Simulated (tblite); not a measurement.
# Run report: C5H7F, relaxed scan

System: C5H7F.
Method: GFN2-xTB relaxed scan under a harmonic restraint, gas phase (tblite 0.8.0).

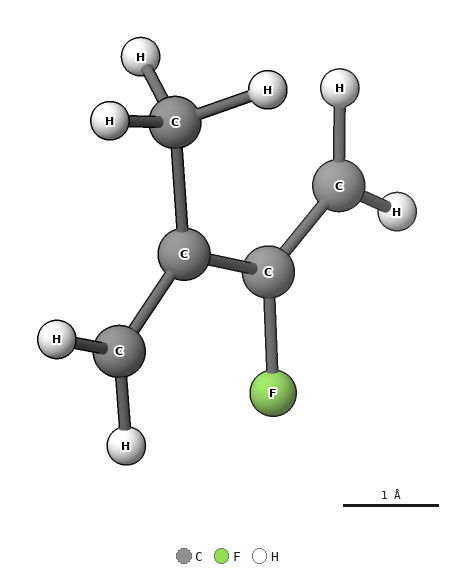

Fig. 1: The input geometry (ball-and-stick view, seen at a tilt). Bond lengths as drawn: C–C 1.33 to 1.50 Å, C–F 1.36 Å and C–H 1.07 to 1.09 Å.

## Input
```
{"job": {"xc": "GFN2-xTB", "basis": "xTB", "coordinate": [["t", [0, 1, 3, 4], 0.25], ["t", [0, 1, 3, 5], 0.25], ["t", [2, 1, 3, 4], 0.25], ["t", [2, 1, 3, 5], 0.25]], "kind": "drive"}, "charge": 0, "multiplicity": 1}
C     -0.346783     1.642774    -0.790563
C     -0.202780     0.465156    -0.185611
C     -1.310293    -0.179661     0.591730
C      1.061862    -0.262402    -0.254457
C      1.362548    -1.434795     0.290398
F      2.027648     0.365344    -0.972500
H      0.454379     2.098070    -1.346655
H     -1.273858     2.187659    -0.746785
H     -2.196188     0.448864     0.573335
H     -1.011351    -0.331046     1.627563
H     -1.561044    -1.149129     0.164553
H      0.650816    -1.988149     0.870102
H      2.340654    -1.862198     0.161160
```

The first line tells a small driver script what to run in tblite; the rest is the geometry in Å.

Machine: 1 CPU thread, shared host.

Launched with:
```bash
OMP_NUM_THREADS=1 python <driver script> task.json out
```

## The program's output
```
point  coordinate     E/eV
  0    104.700     -515.71247
  1    119.500     -515.67654
  2    134.400     -515.62615
  3    149.500     -515.58148
  4    164.700     -515.55037
  5    179.900     -515.54286
  6    195.200     -515.56451
  7    210.200     -515.60196
  8    225.200     -515.63988
  9    240.000     -515.66235
 10    254.900     -515.66979
 11    269.900     -515.67169
```

## Results in brief

| quantity | value |
| --- | --- |
| outcome | converged |
| wall time | 1.7 s |
| peak memory | 0.19 GiB |

Hardware used: one thread of Arm Neoverse V1. The machine was shared with other jobs.
